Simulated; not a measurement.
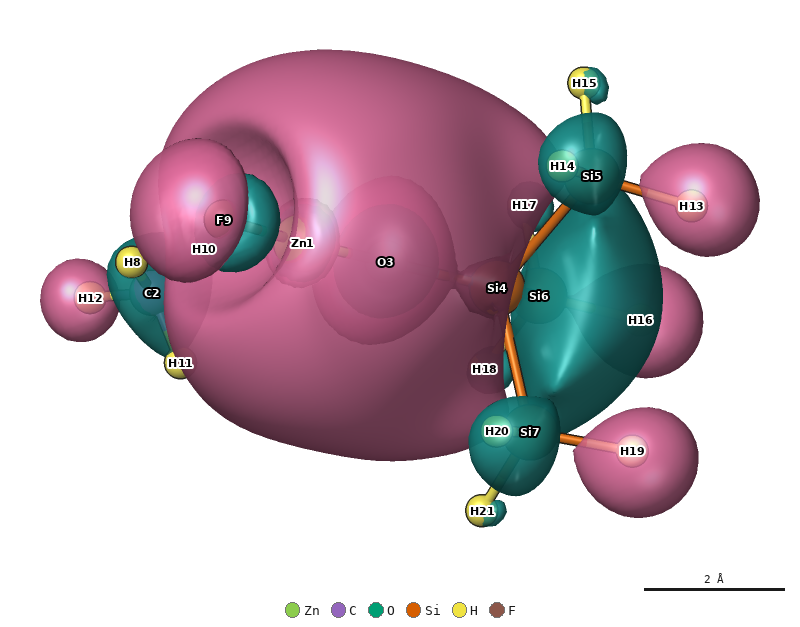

The picture shows: FH9OSi4Zn···CH4. The LUMO at ±0.04 Å⁻³ᐟ² (teal and pink are the two phases), seen from one side.

The product side of a reaction path; geometry: PBE0-D4/def2-TZVP.

The calculation used an electronic-structure code, RKS PBE0-D4/def2-TZVPP.

| atom | x (Å) | y (Å) | z (Å) |
| --- | --- | --- | --- |
| Zn | -0.9943 | 1.8125 | 1.0215 |
| C | -1.2558 | 0.6656 | 3.6708 |
| O | -0.5626 | 0.2466 | 0.3456 |
| Si | 0.2603 | -0.3545 | -0.9414 |
| Si | -0.6644 | 0.3717 | -2.9754 |
| Si | 0.2052 | -2.6965 | -0.8773 |
| Si | 2.5004 | 0.3530 | -0.9236 |
| H | -1.6101 | 1.6929 | 3.5508 |
| F | -1.4532 | 3.3874 | 1.6082 |
| H | -1.6909 | -0.0008 | 2.9231 |
| H | -0.1675 | 0.6275 | 3.6046 |
| H | -1.5595 | 0.3189 | 4.6583 |
| H | 0.1675 | -0.0867 | -4.1217 |
| H | -0.7179 | 1.8632 | -2.9986 |
| H | -2.0530 | -0.1345 | -3.1598 |
| H | 0.9588 | -3.2246 | -2.0488 |
| H | -1.1924 | -3.2052 | -0.9447 |
| H | 0.8381 | -3.2163 | 0.3661 |
| H | 3.2026 | -0.0815 | -2.1622 |
| H | 2.5515 | 1.8432 | -0.8509 |
| H | 3.2370 | -0.1819 | 0.2556 |

### Where does this orbital lie, and at what energy?

By Hirshfeld shares it lies mainly on Zn1 (about 40 %), Si4 (about 15 %), O3 (about 10 %) and F9 (about 10 %). Its energy is −1.77 eV.

Timing: the PBE0-D4/def2-TZVPP run behind this (21 atoms in its input) needed 5 s (wall time) on one NVIDIA H100 GPU, with 4 threads of AMD EPYC 7R13. The command was `dft run in.yaml --threads 4 --pin off --events-out ev --progress --plain --max-ram 66560MiB --backend cuda --devices 0, --max-vram 37GiB`. The host and GPU were shared with other jobs. The program was a development build.
